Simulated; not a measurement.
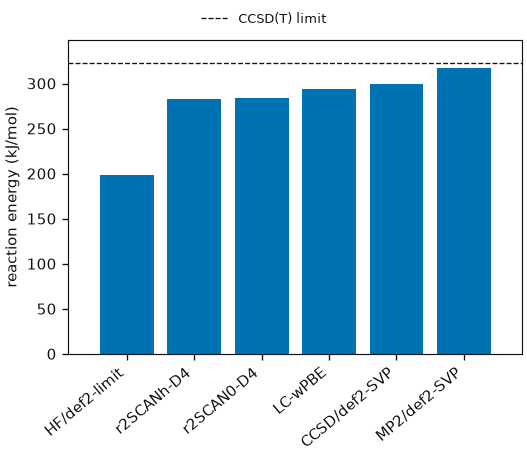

Electronic reaction energy of C₃H₁₀AlN (C[CH](C)[AlH][NH2]) → AlNH₃ ([NH2][AlH]) [doublet] + C₃H₇ (C[CH]C) [doublet] (SMILES in brackets) at several levels (functionals in def2-TZVPP unless a basis is named), isolated molecules at PBE0-D4 triple-zeta geometries, minima by their frequencies, no zero-point or thermal terms. The line is frozen-core CCSD(T) at the basis limit (MP2 extrapolated from triple and quadruple zeta, plus CCSD(T) less MP2 in a smaller set). No dispersion term is added to LC-wPBE. The distance of CCSD/def2-SVP and MP2/def2-SVP to the limit includes basis error. The limit lies 8.6 kJ/mol from CCSD(T)/def2-TZVPP, so the line itself is uncertain by a part of that.

What range do the values span, the line included?

Answer. From 199.0 kJ/mol (HF/def2-limit) to 322.7 kJ/mol (CCSD(T) limit).

Give the values.

Answer.
```csv
level,kJ/mol,less CCSD(T) limit
HF/def2-limit,199.0,−123.6
r2SCANh-D4,283.3,−39.4
r2SCAN0-D4,283.6,−39.1
LC-wPBE,294.0,−28.7
CCSD/def2-SVP,299.4,−23.2
MP2/def2-SVP,316.8,−5.9
CCSD(T) limit,322.7,0.0
```

Caveats: one conformer of each flexible molecule.
